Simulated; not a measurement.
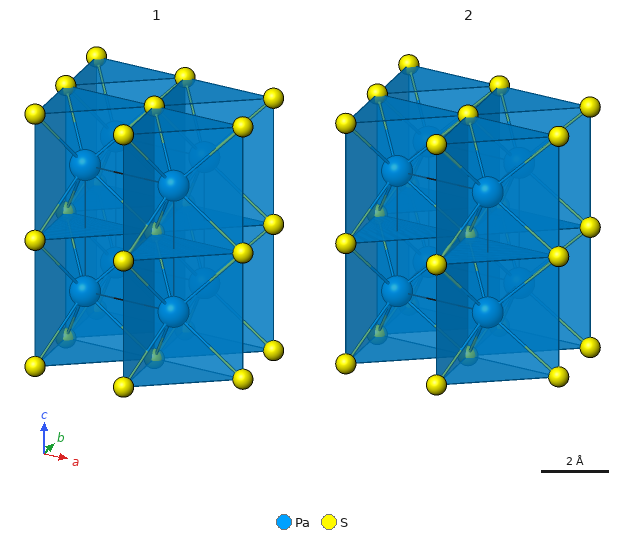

Two geometries of solid PaS (built on the WC type) (coarse preliminary run), drawn at one scale. One is the start of a relaxation, the other its converged end. Style: polyhedral. Shown: the cell of the calculation, slightly off an axis.

These are results of DFT PBE+U, scalar-relativistic, plane waves, PAW, not measurements. Settings: plane-wave cutoff 420 eV; k-point mesh 6 × 6 × 6; occupations gaussian; smearing width 0.05 eV; U Pa 3.0 eV; collinear spin; cell relaxed at fixed volume; force threshold 0.04 eV/Å; at most 40 steps.

Which geometry has the lower energy?

Structure 1 is the relaxed one. No atom moves by more than 0.005 Å relative to the cell. The drawn cell changes at constant volume: a = b 3.811 → 3.721 Å (−2.4 %), c 3.720 → 3.903 Å (+4.9 %). Some distances before and after: Pa–S 2.881 → 2.902 Å. Bond angles that change, for instance: Pa–S–Pa 80.4° → 84.5°, S–Pa–S 80.4° → 84.5°, Pa–S–Pa 82.8° → 79.7°. The space group stays P-6m2 (No. 187). The energy falls by 45.3 meV per cell of the calculation in 1 accepted move (2 points after the start). Pressure: 1.42 GPa at the start and 0.58 GPa at the end. The SCF was repeated once at an unchanged geometry on a basis and grid sized afresh for the cell, which shifted the energy by 0.1 meV per cell of the calculation at most. The run took of the order of 60 core-seconds on a shared host.
